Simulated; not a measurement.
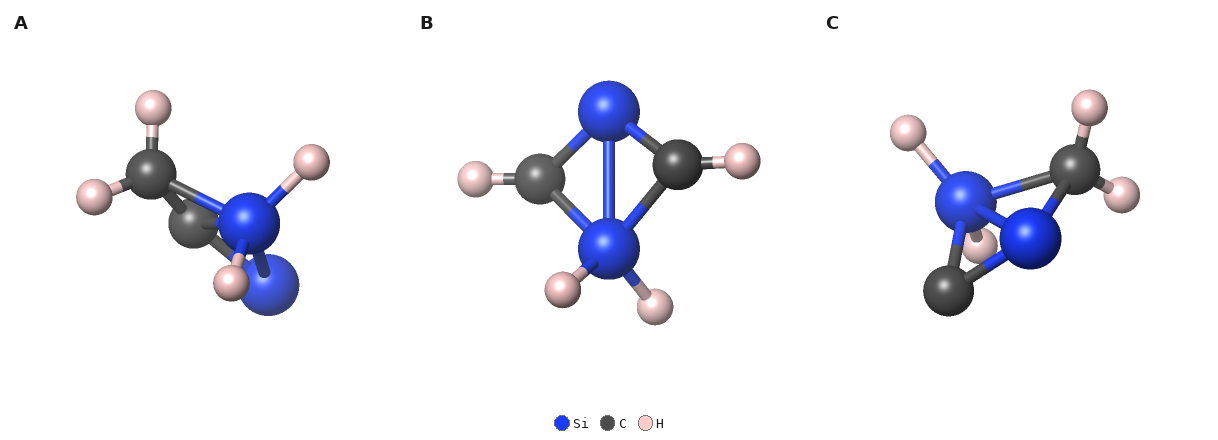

3 stationary structures of one formula. Geometries: PBE0-D4/def2-TZVP. Electronic energies: r2SCAN-D4/def2-TZVPP, without zero-point energy. No frequency run is at hand to confirm each as a minimum. Each is one conformer, not always the lowest.

Rank them by energy, lowest first.

A is lowest (Cs); B lies 189.8 kJ/mol above it (C2), C lies 242.8 kJ/mol above it (C1).

Run times: 3 timed runs behind this (r2SCAN-D4/def2-TZVPP; inputs of 8 atoms) took 6.5 to 11 s of wall time each, on 2 threads of Arm Neoverse N1 or Arm Neoverse V1. The hosts were shared, and the program was a development build.
